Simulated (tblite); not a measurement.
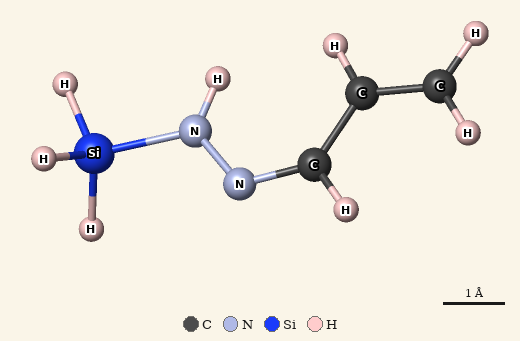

This is the input geometry for a relaxation of C3H8N2Si. Style: ball-and-stick. Shown at a tilt.

Theory: GFN2-xTB geometry optimisation, gas phase (tblite 0.8.0).

```xyz
14

C     3.0304    0.1125    0.3147
C     1.6790    0.1177    0.3211
C     0.9504   -0.1735   -0.9182
N    -0.3373   -0.2146   -1.1396
N    -1.1909    0.0023   -0.0964
Si   -2.9331   -0.0551   -0.3360
H     3.5963   -0.0804   -0.5882
H     3.5869    0.3254    1.2279
H     1.1413    0.3109    1.2408
H     1.5728   -0.3656   -1.7989
H    -0.8739    0.2126    0.8295
H    -3.5447    0.2347    0.9871
H    -3.3386   -1.4109   -0.7612
H    -3.3392    0.9836   -1.3098
```

### Predict the outcome.

The energy falls by 15.1 kJ/mol in 42 geometry steps. H10 moves most after the best rigid fit: 0.11 Å. Largest moves by element: H 0.11 Å, N 0.11 Å, C 0.05 Å, Si 0.02 Å. Near-neighbour distances that change, for instance: N4–N5 1.365 → 1.335 Å, C3–N4 1.307 → 1.278 Å, Si6–H12 1.486 → 1.464 Å, N5–Si6 1.760 → 1.738 Å. Among the angles between lasting bonds that change: Si6–N5–H11 116.5° → 122.6°, N4–N5–H11 122.8° → 117.8°, C3–N4–N5 118.8° → 123.3°.

The structure at the end:

```xyz
14

C     3.0227    0.1141    0.3044
C     1.6918    0.1071    0.3031
C     0.9106   -0.1615   -0.8841
N    -0.3582   -0.2004   -1.0361
N    -1.2230    0.0180   -0.0425
Si   -2.9302   -0.0610   -0.3587
H     3.5857   -0.0828   -0.5929
H     3.5923    0.3157    1.1953
H     1.1622    0.3100    1.2266
H     1.4637   -0.3618   -1.7930
H    -0.8451    0.2246    0.8793
H    -3.5080    0.2328    0.9539
H    -3.2790   -1.4017   -0.8261
H    -3.2861    0.9465   -1.3564
```

After the run, drawn alike:

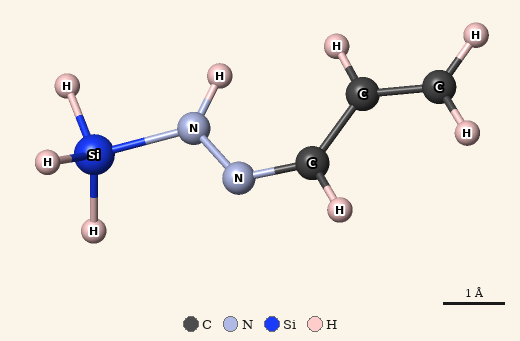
